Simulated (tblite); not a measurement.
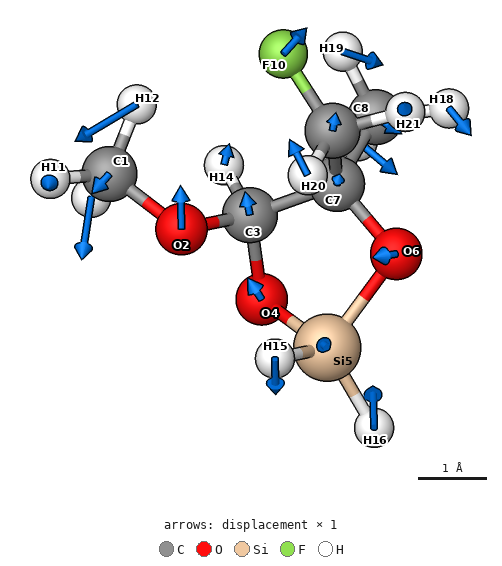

This is a relaxation of C₅H₁₁FO₃Si. The starting structure is drawn; blue arrows show the displacements, at their true length. The two geometries are superimposed by the best rigid fit.

Style: ball-and-stick. Shown face on.

All numbers below come from tblite, GFN2-xTB geometry optimisation, gas phase. 

### Atoms of which element are displaced furthest, and by how much?

Hydrogen: up to 1.18 Å, against 0.68 Å for oxygen.

### What did the optimiser do to the structure, and how much energy did it gain?

Over 134 geometry steps the energy falls by 138.9 kJ/mol. The atom that moves furthest after the best rigid fit is an H atom (1.18 Å). Largest moves by element: H 1.18 Å, O 0.68 Å, F 0.59 Å, C 0.48 Å, Si 0.32 Å. Some distances before and after: O–Si 1.735 → 1.637 Å, C–C 1.471 → 1.554 Å, C–H 1.133 → 1.091 Å, C–O 1.383 → 1.406 Å. Bond angles that change, for instance: C–O–Si 96.3° → 110.0°, Si–O–C 101.9° → 111.6°, O–Si–H 113.7° → 105.2°. Among other motions, torsion angles change about C–O by about 55°, O–Si by about 40°, O–Si by about 30°.

Timing: the GFN2-xTB geometry optimisation behind this (21 atoms in its input) needed 2 s of wall time on one thread of Arm Neoverse N1, with a peak memory of 0.18 GiB. The host was shared, so the time is rough.
